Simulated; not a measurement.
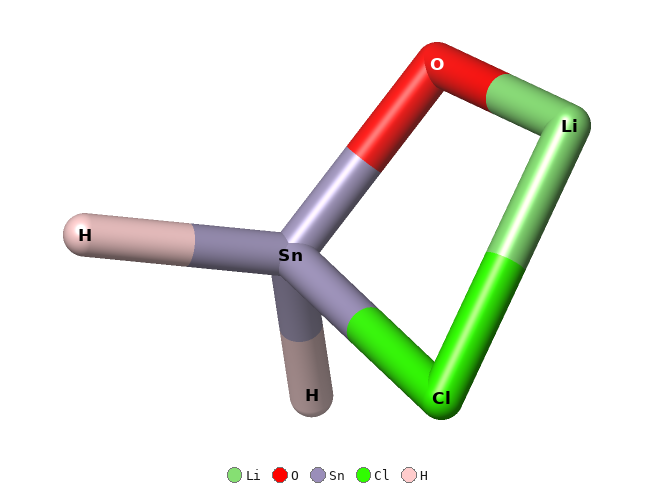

A stick model of a molecule. Every bond is drawn as one stick, whatever its order.

The geometry was computed by an optimisation with PBE0-D4/def2-TZVP. No frequency run is at hand to confirm it as a minimum.

What does the picture show?

It has 6 atoms: 1 chlorine, 2 hydrogen, 1 lithium, 1 oxygen and 1 tin (ClH2LiOSn). This geometry has Cs symmetry. Coordination, clear cases only: 1 Li bent; 1 O bent; 1 Cl bent.

The parts below concern this one geometry. Atoms keep their numbers from picture to picture.

Dipole moment

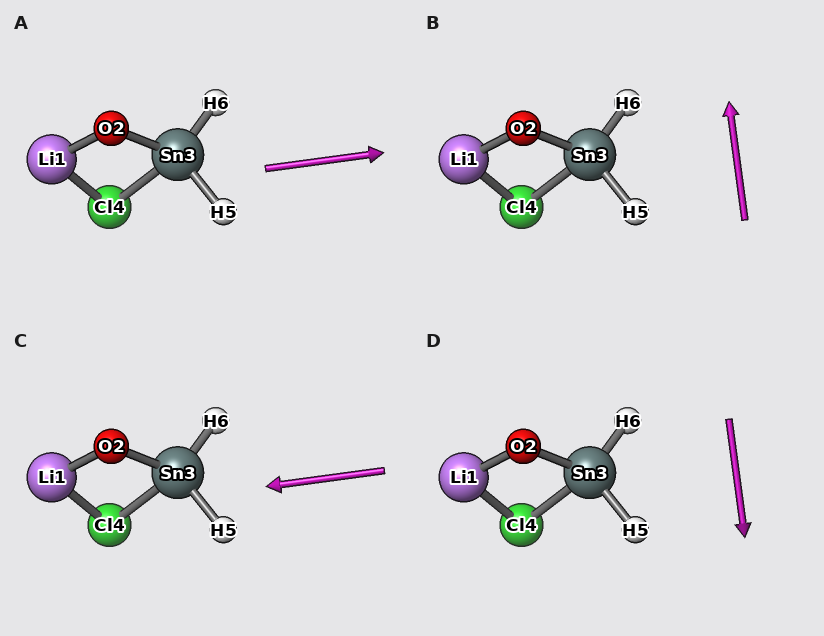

The same molecule four times, each with an arrow. No frequency run is at hand to confirm it as a minimum. Method: RKS PBE0-D4/def2-TZVP, core potentials on Sn.

Which arrow points along the dipole moment, from the negative to the positive end?

C. The dipole moment is 1.74 D; it points from the side of H5, H6 to the side of Li1 (the outermost atoms at the two ends).

Electronic properties

No frequency run is at hand to confirm it as a minimum. Method: RKS PBE0-D4/def2-TZVPP, core potentials on Sn.

What does the calculation give?

- HOMO energy (Kohn–Sham orbital): −7.10 eV
- LUMO energy (Kohn–Sham orbital): −0.75 eV
- HOMO–LUMO gap: 6.35 eV

Charges

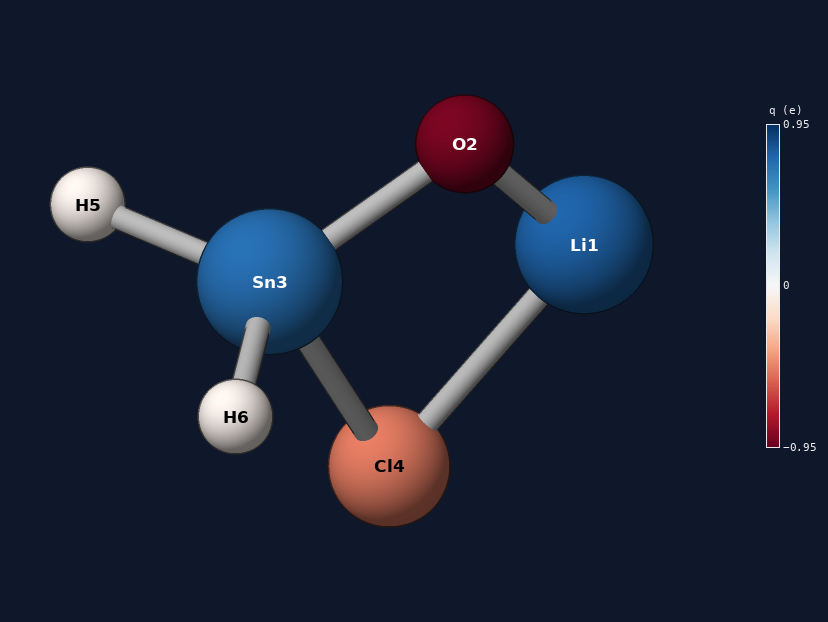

Atoms are coloured by their Mulliken charges. No frequency run is at hand to confirm it as a minimum. Level of theory: RKS PBE0-D4/def2-TZVP, core potentials on Sn.

Which atom carries the highest charge (most positive or least negative)?

Li1 (0.77 e).

And the lowest?

O2 (−0.90 e).

List the Mulliken charges.

```tsv
atom	value (e)
Li1	0.77
O2	−0.90
Sn3	0.72
Cl4	−0.49
H5	−0.05
H6	−0.05
```

Mulliken values depend strongly on the basis set and can even reverse the polarity of a bond.

Wall times with 6 atoms in the input: PBE0-D4/def2-TZVPP, 3.1 s; PBE0-D4/def2-TZVP relaxation, 71 s. They ran on 2 threads of Arm Neoverse V1. Launch command: `dft run in.yaml --threads 2 --pin off --events-out ev --progress --plain --max-ram 4352MiB`. This isn't a like-for-like benchmark. The hosts were shared, and the program was a development build.
